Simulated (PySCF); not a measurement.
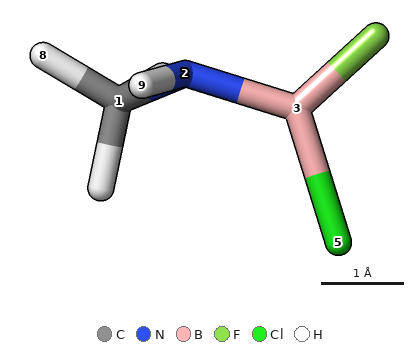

The input geometry (stick view, seen at a tilt; atoms are numbered from 1 in the order of the input). Bond lengths as drawn: B–Cl 1.73 Å, B–F 1.32 Å, B–N 1.44 Å, C–H 1.09 to 1.10 Å, C–N 1.46 Å and H–N 1.01 Å.

## Saddle-point search of CH$_{4}$BClFN

- system: CH$_{4}$BClFN, SMILES CNB(F)Cl
- method: B3LYP-D3(BJ)/def2-SVP saddle search from the GFN2-xTB point and Hessian, gas phase (PySCF 2.14.0)

**Input**
```
{"job": {"xc": "B3LYP", "basis": "def2-SVP", "kind": "refine"}, "charge": 0, "multiplicity": 1}
C      0.033928    -0.349919     2.056407
N      0.089973    -0.093572     0.617877
B      1.308889    -0.318244    -0.109972
F      1.380108    -1.299772    -0.991281
Cl     2.758963     0.614723     0.078334
H      0.401924    -1.356502     2.243825
H      0.634729     0.357520     2.640402
H     -1.003595    -0.290577     2.379642
H     -0.374518     0.779908     0.407505
```

The first line tells a small driver script what to run in PySCF; the rest is the geometry in Å.

Run as:
```bash
OMP_NUM_THREADS=1 python <driver script> task.json out
```

**Output**
```
step      E/eV     max force
  0    -18503.52666   1.1093
  1    -18503.57586   0.4345
  2    -18503.58107   0.2075
  3    -18503.57964   0.1412
  4    -18503.58095   0.0472
  5    -18503.58083   0.0269
  6    -18503.57692   0.2093
  7    -18503.58078   0.0148
```

**Trajectory as extended XYZ (Å, eV, eV/Å), 8 frames, from step=0 to step=7**
```
9
Properties=species:S:1:pos:R:3:forces:R:3 step=0 energy=-18503.52666
C     0.0339   -0.3499    2.0564    0.2070   0.1660  -0.6790
N     0.0900   -0.0936    0.6179   -0.0930  -0.1400   0.0560
B     1.3089   -0.3182   -0.1100   -0.9760  -0.3830  -0.0030
F     1.3801   -1.2998   -0.9913    0.0740  -0.2610  -0.2060
Cl    2.7590    0.6147    0.0783    0.8970   0.6270   0.1810
H     0.4019   -1.3565    2.2438    0.0730  -0.4010   0.2570
H     0.6347    0.3575    2.6404    0.1760   0.1730   0.3250
H    -1.0036   -0.2906    2.3796   -0.3460  -0.0600   0.2830
H    -0.3745    0.7799    0.4075   -0.0130   0.2790  -0.2150
9
Properties=species:S:1:pos:R:3:forces:R:3 step=1 energy=-18503.57586
C     0.0440   -0.3486    2.0356   -0.0520  -0.0140   0.0600
N     0.0370   -0.1227    0.5894   -0.0380   0.0310  -0.0510
B     1.2679   -0.3377   -0.1170    0.3430   0.2430   0.1100
F     1.4260   -1.3113   -0.9948   -0.0570  -0.0030  -0.0070
Cl    2.7397    0.6706    0.1580   -0.2920  -0.1850  -0.0570
H     0.3564   -1.3844    2.2436   -0.0120   0.0140   0.0360
H     0.7204    0.3282    2.5980   -0.0320  -0.0340  -0.0390
H    -0.9767   -0.2306    2.4388    0.1000  -0.0280  -0.0280
H    -0.3842    0.7802    0.3712    0.0400  -0.0240  -0.0230
9
Properties=species:S:1:pos:R:3:forces:R:3 step=2 energy=-18503.58107
C     0.0411   -0.3547    2.0312   -0.0010   0.0160   0.0140
N     0.0325   -0.1215    0.5843    0.0360   0.0810  -0.0490
B     1.2767   -0.3311   -0.1095   -0.1730  -0.1070  -0.0410
F     1.4291   -1.3240   -0.9719    0.0140   0.0330   0.0480
Cl    2.7140    0.6834    0.1439    0.0970   0.0800   0.0000
H     0.3473   -1.3920    2.2413   -0.0060   0.0070  -0.0110
H     0.7257    0.3172    2.5883   -0.0320  -0.0300   0.0050
H    -0.9738   -0.2310    2.4409    0.0210  -0.0060  -0.0130
H    -0.3622    0.7973    0.3743    0.0440  -0.0740   0.0470
9
Properties=species:S:1:pos:R:3:forces:R:3 step=3 energy=-18503.57964
C     0.0434   -0.3564    2.0311    0.0210  -0.0470   0.0250
N     0.0317   -0.1323    0.5813    0.0170  -0.0990   0.0800
B     1.2764   -0.3288   -0.1094   -0.0300  -0.0350  -0.0280
F     1.4496   -1.3211   -0.9667    0.0030   0.0100   0.0220
Cl    2.6999    0.7113    0.1495    0.0470   0.0330  -0.0200
H     0.3053   -1.4086    2.2405   -0.0220   0.0970   0.0120
H     0.7641    0.2892    2.5783   -0.0820  -0.0670  -0.0300
H    -0.9626   -0.1834    2.4494    0.0800  -0.0290  -0.0410
H    -0.3772    0.7736    0.3688   -0.0330   0.1360  -0.0190
9
Properties=species:S:1:pos:R:3:forces:R:3 step=4 energy=-18503.58095
C     0.0421   -0.3502    2.0341    0.0010  -0.0170   0.0090
N     0.0395   -0.1167    0.5882    0.0070  -0.0410   0.0170
B     1.2756   -0.3323   -0.1119   -0.0180  -0.0080  -0.0120
F     1.4172   -1.3149   -0.9857    0.0120   0.0030   0.0060
Cl    2.7313    0.6653    0.1477    0.0080   0.0140  -0.0030
H     0.3638   -1.3833    2.2439   -0.0100   0.0240  -0.0030
H     0.7100    0.3313    2.5991   -0.0170  -0.0190  -0.0040
H    -0.9782   -0.2453    2.4356    0.0200  -0.0030  -0.0090
H    -0.3709    0.7897    0.3716   -0.0040   0.0470  -0.0010
9
Properties=species:S:1:pos:R:3:forces:R:3 step=5 energy=-18503.58083
C     0.0426   -0.3510    2.0346   -0.0040  -0.0030  -0.0130
N     0.0366   -0.1247    0.5871    0.0080   0.0250  -0.0060
B     1.2751   -0.3333   -0.1127   -0.0210  -0.0060   0.0000
F     1.4225   -1.3106   -0.9913    0.0000   0.0040   0.0070
Cl    2.7259    0.6700    0.1533    0.0090   0.0130  -0.0010
H     0.3549   -1.3849    2.2492    0.0020  -0.0090  -0.0030
H     0.7177    0.3267    2.5939    0.0010  -0.0010   0.0050
H    -0.9745   -0.2340    2.4382   -0.0070  -0.0040   0.0000
H    -0.3704    0.7853    0.3705    0.0120  -0.0190   0.0110
9
Properties=species:S:1:pos:R:3:forces:R:3 step=6 energy=-18503.57692
C     0.0402   -0.3436    2.0322   -0.0810  -0.0570   0.0620
N     0.0341   -0.0945    0.5874    0.0260   0.1850  -0.0530
B     1.2670   -0.3401   -0.1143   -0.0590  -0.0350   0.0100
F     1.3864   -1.3276   -0.9883   -0.0170   0.0510   0.0560
Cl    2.7512    0.6130    0.1523   -0.0060   0.0260  -0.0110
H     0.4461   -1.3524    2.2289   -0.0590   0.1140   0.0080
H     0.6464    0.3846    2.6140   -0.0630  -0.1040  -0.0600
H    -0.9948   -0.3310    2.4245    0.1790   0.0090  -0.0480
H    -0.3462    0.8351    0.3861    0.0800  -0.1900   0.0360
9
Properties=species:S:1:pos:R:3:forces:R:3 step=7 energy=-18503.58078
C     0.0428   -0.3500    2.0349    0.0030   0.0010  -0.0050
N     0.0385   -0.1222    0.5881    0.0060  -0.0100   0.0040
B     1.2754   -0.3328   -0.1126   -0.0120  -0.0070  -0.0050
F     1.4186   -1.3090   -0.9932    0.0060   0.0040   0.0010
Cl    2.7303    0.6645    0.1540    0.0070   0.0110   0.0010
H     0.3602   -1.3825    2.2489    0.0000  -0.0080  -0.0020
H     0.7133    0.3305    2.5965   -0.0010  -0.0020   0.0030
H    -0.9757   -0.2390    2.4369   -0.0080  -0.0030   0.0000
H    -0.3732    0.7840    0.3693   -0.0010   0.0140   0.0030
```

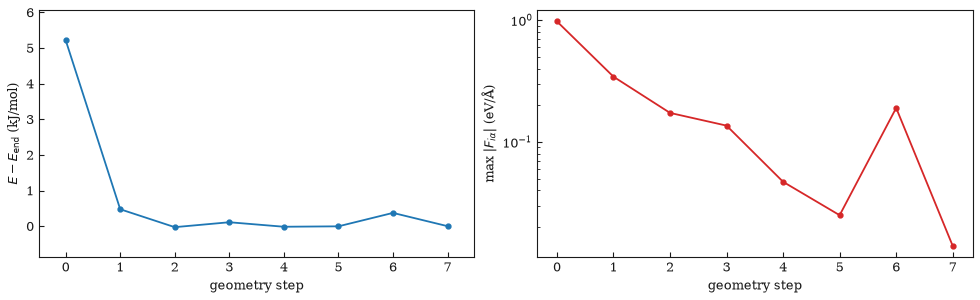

Progress of the saddle-point search, step by step (steps are counted from 0).

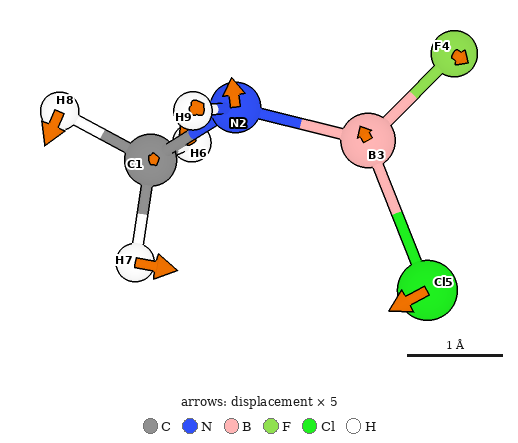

The starting structure with the displacements as orange arrows, magnified 5 times (ball-and-stick view, seen at a tilt). The two geometries are laid on each other by the best rigid fit. Over 7 geometry steps the energy falls by 5.22 kJ/mol. Largest force component: 0.98 eV/Å at the start, 0.014 eV/Å at the end. The largest move after the best rigid fit is that of Cl5, 0.095 Å. By element the largest moves are Cl 0.095 Å, H 0.094 Å, N 0.066 Å, F 0.040 Å, B 0.037 Å, C 0.023 Å. Among the contacts that change: B3–Cl5 1.735 → 1.784 Å, C1–H6 1.088 → 1.101 Å, C1–H7 1.097 → 1.108 Å, N2–H9 1.011 → 1.019 Å. Among the angles that change: C1–N2–B3 120.2° → 117.2°, B3–N2–H9 114.8° → 111.9°. (Atoms are counted from 1 in the order of the input.)

**Results in brief**

- outcome: converged
- total energy: −679.994057 hartree
- hardware: 1 CPU thread, shared host
- wall time: 26 s
- peak memory: 0.49 GiB

Hardware used: one thread of Arm Neoverse V2. The machine was shared with other jobs.
